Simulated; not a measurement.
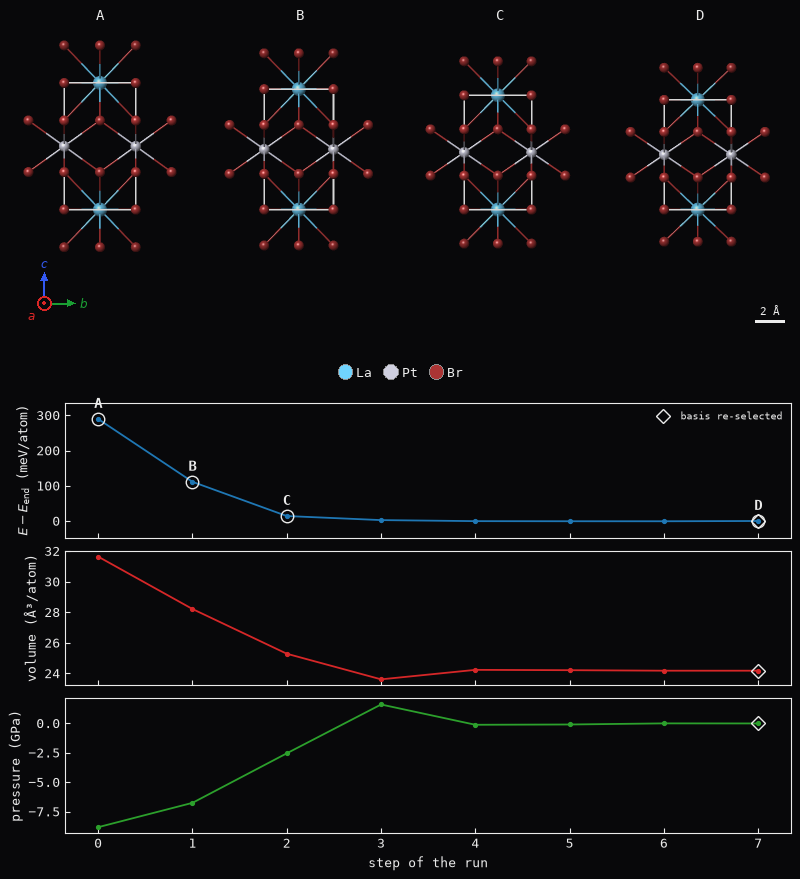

Frames of a relaxation of crystalline LaPtBr$_{5}$ (built on the MgPPd5-123 type type), marked on the history of the run. A ball-and-stick model of the cell of the calculation, seen along the a axis.

Computed with DFT, PBEsol, plane waves, PAW. Settings: plane-wave cutoff 420 eV; k-point mesh 4 × 4 × 4; occupations fermi dirac; smearing width 0.03 eV; no spin polarisation; cell and atoms relaxed; force threshold 0.01 eV/Å; at most 120 steps.

Question: Describe the path.

Answer: After 6 accepted moves (7 points after the start) the energy has fallen by 289 meV per atom. The largest force component goes from 0.087 to 0.00053 eV/Å. Pressure: −8.82 GPa at the start and −0.01 GPa at the end. At 1 point the geometry stayed and the basis and grid were re-selected for the new cell (energy shift of 0.8 meV per atom at most each time). The largest moves relative to the cell, 0.033 Å, are those of Br atoms. La and Pt stay in place. The drawn cell changes as follows: a = b 5.001 → 4.696 Å (−6.1 %), c 8.854 → 7.673 Å (−13.3 %); the volume changes by −23.6 %. Near-neighbour distances that change, for instance: Br–Br 3.606 → 3.192 Å, Br–Br 3.625 → 3.246 Å, Br–La 3.625 → 3.246 Å, Br–Pt 3.083 → 2.839 Å. Among the angles between lasting bonds that change: La–Br–La 87.2° → 92.7°, Pt–Br–Pt 108.4° → 111.6°, La–Br–Pt 115.0° → 112.8°. The space group stays P4/mmm (No. 123). Energy changes below include the shifts from bases selected anew. From step 0 to 1: volume −10.8 %, energy −178 meV per atom. From step 1 to 2: volume −10.4 %, energy −97.1 meV per atom. From step 2 to 7: Br atoms move most (0.04 Å), volume −4.4 %, energy −14.1 meV per atom.

```tsv
step	E − E(0), meV/atom	largest force component, eV/Å	pressure, GPa	volume, Å³/atom	note
0	0.00	0.0869	-8.82	31.639	
1	-178.25	0.0372	-6.76	28.213	
2	-275.38	0.0977	-2.55	25.288	
3	-286.93	0.1179	1.60	23.612	
4	-289.89	0.0897	-0.12	24.232	
5	-290.20	0.0221	-0.10	24.210	
6	-290.24	0.0005	-0.01	24.178	
7	-289.46	0.0005	-0.01	24.178	same geometry, new basis
```

Timing: the PBEsol relaxation behind this (7 atoms in its input) needed 24 s of wall time on 4 threads of Arm Neoverse V1, with a peak memory of 0.67 GiB. Command: `dft run input.yaml --threads 4 --pin off --max-ram 4608MiB --backend cpu --events-out ev --progress --plain --runs-dir out`. The host was shared, so the time is rough. The program was a development build.
